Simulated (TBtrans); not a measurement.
# Eigenchannels: N₂ in line between two B chains

The transmission of N₂ in line between two B chains is taken apart here into eigenchannels, independent ways through the junction (PBEsol in SIESTA and TBtrans, DZP basis). They are numbered by size at each energy, so that one number can stand for different waves at different energies. Both spins are treated alike.

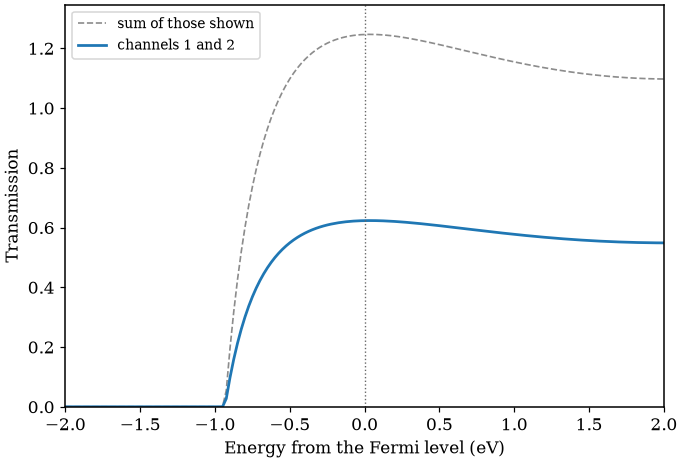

At the Fermi level channel 1, channel 2 and channel 3 pass 0.62, 0.62 and 0.00 of an electron wave for each spin. In this window channel 2 passes more than a tenth only from −0.88 eV on. The leads are straight, evenly spaced chains, which a free chain of such atoms needn't be.

Values given without a source come from calculations.

Measured cost: 3 s on 2 MPI ranks of Arm Neoverse V1, shared host (TBtrans, transmission, PBEsol, B7N, 16 atoms, k-mesh 1×1×2, basis DZP, transverse mesh 1×1). The earlier runs whose files it reads are not counted.
